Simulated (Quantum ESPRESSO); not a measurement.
# Dipole at the next field: honeycomb AlAs, 1 layer

How the rows were computed: Quantum ESPRESSO 7.5, LDA, GBRV ultrasoft; sawtooth field along the normal with dipole correction, ions clamped, threshold 1e-9 Ry; cell area 14.254 Å².

| field (V/Å) | dipole (e Å a cell) |
| --- | --- |
| 0 | 0.06296 |
| 0.1 | 0.08869 |
| 0.2 | 0.11440 |

One more run was made and is withheld. What is the dipole at 0.3 V/Å, and what electrostatic thickness 4πα/A follows from the rows?

**Fit.** The slope is (0.11440 − (0.06296))/0.2 = 0.2572 e Å²/V, so 4πα/A = 180.95 × 0.2572/14.254 = 3.27 Å. Linear response gives p = 0.06296 + 0.2572 × (0.3) = 0.14012 e Å; a parabola through the three rows gives 0.14009.

What the calculation gave: p = 0.14020 e Å. The line misses by 0.1 % of the induced dipole and the parabola by 0.1 %. The response is linear over this range.

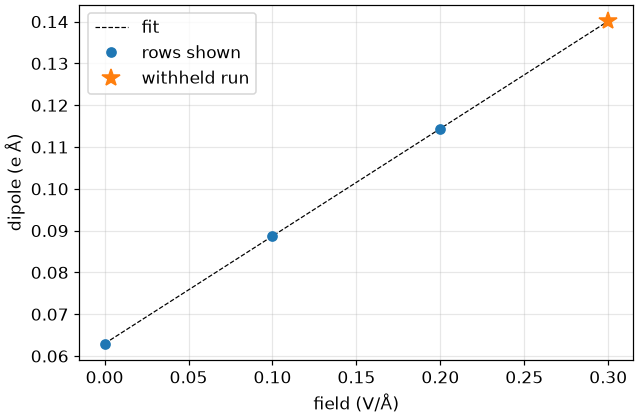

The rows shown, the fit and the withheld run.

**Limits.** Electrons alone respond; local and semilocal functionals tend to overscreen.

Wall times in the study that this comes from, which may hold more runs than are used here (Quantum ESPRESSO's pw.x, SCF, LDA, AlAs, 2 atoms, k-mesh 12×12×1, cutoff 40 Ry): 4 runs, 21 to 26 s each, on 4 MPI ranks of Intel Xeon 6975P-C (Granite Rapids), shared host.
